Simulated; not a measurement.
# GaSiH7O (SMILES [SiH3][OH+][GaH3-]): the vertical ionisation energy, rung by rung

GaSiH7O has 10 atoms, charge 0, and is taken as a singlet. As SMILES, `[SiH3][OH+][GaH3-]`. The coordinates come from a PBE0-D4/def2-TZVP relaxation.

```xyz
10

Si   -0.4847    0.6801   -1.2893
O    -0.7722   -0.2337    0.0975
Ga    0.8821   -0.5510    1.4752
H    -1.7671    0.7400   -2.0350
H     0.5560    0.0407   -2.1249
H    -0.0696    2.0132   -0.8145
H    -1.3239   -1.0148    0.0101
H     0.3066    0.1466    2.7603
H     1.8856    0.2535    0.5526
H     0.8703   -2.1256    1.3709
```

Quantity: the vertical ionisation energy (to the doublet cation), in eV. The values are calculated.

```tsv
level	kind	program	value (eV)	CPU time (all runs)
HF/6-31G* (spherical functions)	Hartree–Fock	unnamed code	9.68	14 s
SVWN5/6-31G* (spherical functions)	LDA	unnamed code	9.72	21 s
BLYP/6-31G* (spherical functions)	GGA	unnamed code	9.55	36 s
PBE/6-31G* (spherical functions)	GGA	unnamed code	9.67	42 s
B3LYP/6-31G* (spherical functions)	global hybrid	unnamed code	10.04	62 s
wB97X/6-31G* (spherical functions)	range-separated hybrid	unnamed code	10.34	2.6 min
PBE-QIDH/6-31G* (spherical functions)	double hybrid	unnamed code	10.23	68 s
RPA@PBE0/6-31G* (spherical functions)	RPA	unnamed code	9.90	79 s
CCSD/6-31G* (spherical functions)	coupled cluster or CI	unnamed code	9.93	77 s
```

All-electron rows without a relativistic Hamiltonian named are non-relativistic. The values span 9.55 to 10.34 eV. In the correlated wave-function rows the outer d shell of Ga is correlated, in sets not made for it. CPU times are rough (shared hosts): they show what a rung costs within a factor of a few.

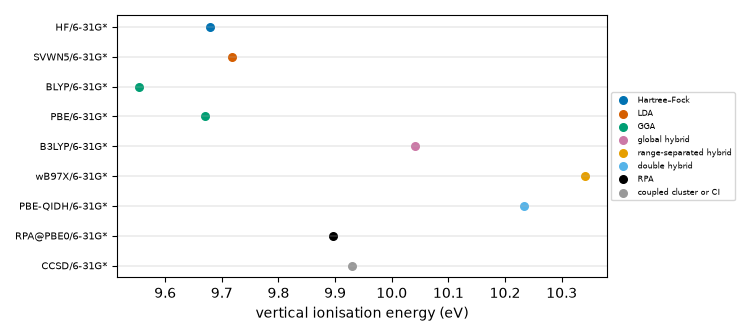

The values of the table, level by level.

Hardware used for the timed run behind this: one thread of Arm Neoverse V1. The machine was shared, and the program was a development build.
